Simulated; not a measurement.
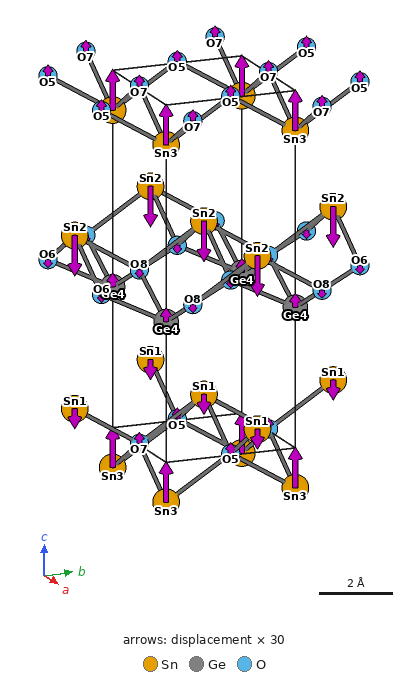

This is a relaxation of solid Sn₃GeO₄ (a generated structure, set up in P4mm). The starting structure is drawn; purple arrows show the displacements (the part carried along by the change of the cell is left out), 30 times their true length.

The picture is a ball-and-stick view of the cell of the calculation, seen slightly off an axis.

Level of theory: DFT PBE, scalar-relativistic, plane waves, PAW.

The input:
```yaml
crystal:
  lattice:
    - [3.8579571886, 0.0, 0.0]
    - [0.0, 3.8579571886, 0.0]
    - [0.0, 0.0, 10.2355466984]
  atoms:
    - { symbol: Sn, position: [0.5, 0.5, 0.1213835397] }
    - { symbol: Sn, position: [0.5, 0.5, 0.6063605034] }
    - { symbol: Sn, position: [0.0, 0.0, 0.888602363] }
    - { symbol: Ge, position: [0.0, 0.0, 0.394170661] }
    - { symbol: O, position: [0.0, 0.5, 0.0046371959] }
    - { symbol: O, position: [0.0, 0.5, 0.4901037706] }
    - { symbol: O, position: [0.5, 0.0, 0.0046371959] }
    - { symbol: O, position: [0.5, 0.0, 0.4901037706] }
basis:
  ecutwfc: 420
kpoints:
  mp_grid: { grid: [8, 8, 4] }
hamiltonian:
  xc: pbe
scf:
  occupations: { method: gaussian, width: 0.02 }
output:
  forces: true
  stress: true
  eigenvalues: true
relax:
  adjacent_minimum: "off"
  f_tol: 0.01
  max_steps: 30
  cell: { stress_tol: 0.1, fix: [volume] }
```

Command:
```bash
dft run input.yaml --threads 4 --pin off --max-ram 8192MiB --backend cpu --events-out ev --progress --plain --runs-dir out
```

**Which element moves most?**

Tin: up to 0.040 Å, against 0.014 Å for germanium.

**What happened in the run?**

The energy falls by 3.4 meV per atom in 3 accepted moves (4 points after the start). Largest force component: 0.38 eV/Å at the start, 0.0098 eV/Å at the end. Pressure: −2.69 GPa at the start and −0.87 GPa at the end. At 1 point the geometry stayed and the basis and grid were re-selected for the new cell (energy shift of 0.1 meV per atom at most each time). The largest moves relative to the cell, 0.040 Å, are those of Sn2 and Sn3. Sn3 goes along +c. By element the largest moves are Sn 0.040 Å, Ge 0.014 Å, O 0.011 Å. The drawn cell changes at constant volume: a = b 3.858 → 3.827 Å (−0.8 %), c 10.236 → 10.402 Å (+1.6 %). Some distances before and after: Sn1–O5 2.269 → 2.250 Å, Ge4–O6 2.165 → 2.148 Å. The space group stays P4mm (No. 99). Cost: 49 s on 4 threads of Arm Neoverse V1 (shared host), peak memory 0.62 GiB.

Limits of the set-up: layers or molecules are held without a dispersion correction, so their spacing is unreliable.
